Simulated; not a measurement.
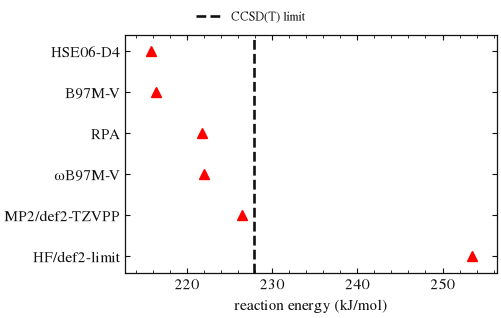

Electronic reaction energy of C₃H₇ClSi (CC(C)[Si]Cl) [singlet] + CH₂ClFO (OC(F)Cl) → C₃H₈Si (CC(C)[SiH]) [singlet] + CHCl₂FO (OC(F)(Cl)Cl) (SMILES in brackets) at several levels (functionals in def2-TZVPP unless a basis is named), isolated molecules at PBE0-D4 triple-zeta geometries, minima by their frequencies, no zero-point or thermal terms. The line is frozen-core CCSD(T) at the basis limit (MP2 extrapolated from triple and quadruple zeta, plus CCSD(T) less MP2 in a smaller set). RPA holds a correlation term that converges slowly with the basis, so part of the distance to the limit is basis error. The distance of MP2/def2-TZVPP to the limit includes basis error.

Q: What do zero-point energy and temperature add?

A: Zero-point change −12.8 kJ/mol; at 298.15 K and 1 bar the CCSD(T) limit plus thermal terms gives an enthalpy of reaction of 213.6 and a free energy of 220.5 kJ/mol (harmonic PBE0-D4 modes, ideal gas).

Q: Give the values.

A:
```tsv
level	kJ/mol	less CCSD(T) limit
HSE06-D4	215.7	−12.2
B97M-V	216.4	−11.5
RPA	221.8	−6.2
ωB97M-V	222.1	−5.9
MP2/def2-TZVPP	226.5	−1.5
HF/def2-limit	253.4	25.5
CCSD(T) limit	227.9	0.0
```

Known limits of this run: one conformer of each flexible molecule.
